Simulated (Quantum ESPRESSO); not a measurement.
# Electron bands of GaS

A single layer of GaS with a hexagonal cell, 4.6 Å from its lowest to its highest nuclei; a = 3.630 Å in the plane. The plot shows bands computed with PBE in Quantum ESPRESSO (a plane-wave cutoff of 1415 eV). Dots are the computed points. Zero is the top of the valence band.

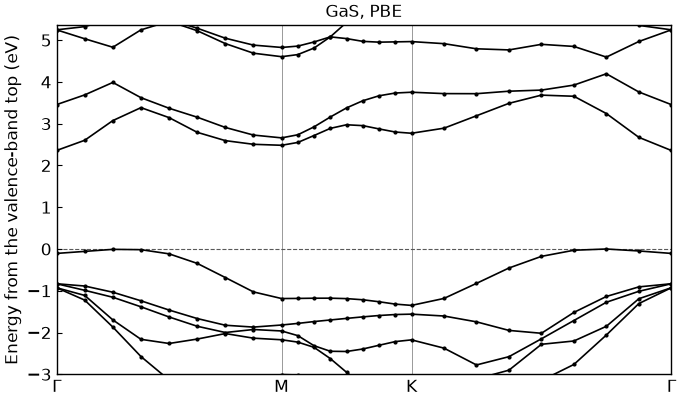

On the lines shown, the highest filled state is between Γ and K (about 25 % of the way from Γ), the lowest empty one at Γ. The gap between them is 2.36 eV and indirect; the smallest vertical gap is 2.46 eV, at Γ. Another maximum, between Γ and M (about 25 % of the way from Γ), lies only 9 meV lower. PBE as a rule gives too small a gap, so the measured one is probably larger.

| point | highest filled (eV) | lowest empty (eV) | difference (eV) |
| --- | --- | --- | --- |
| Γ | −0.11 | 2.36 | 2.46 |
| M | −1.19 | 2.48 | 3.67 |
| K | −1.35 | 2.77 | 4.12 |

Wall times in the study that this comes from, which may hold more runs than are used here (Quantum ESPRESSO's pw.x, PBE, GaS, 4 atoms, cutoff 104 Ry), all on 4 MPI ranks of Arm Neoverse V2, shared host:

| run | k-mesh | wall time |
| --- | --- | --- |
| SCF | 9×9×1 | 45 s |
| bands at fixed density | – | 25 s |

Each time is that of one step. Some steps read the files of earlier runs, which need not all be listed here.

[This study's Quantum ESPRESSO runs used version 7.5.]
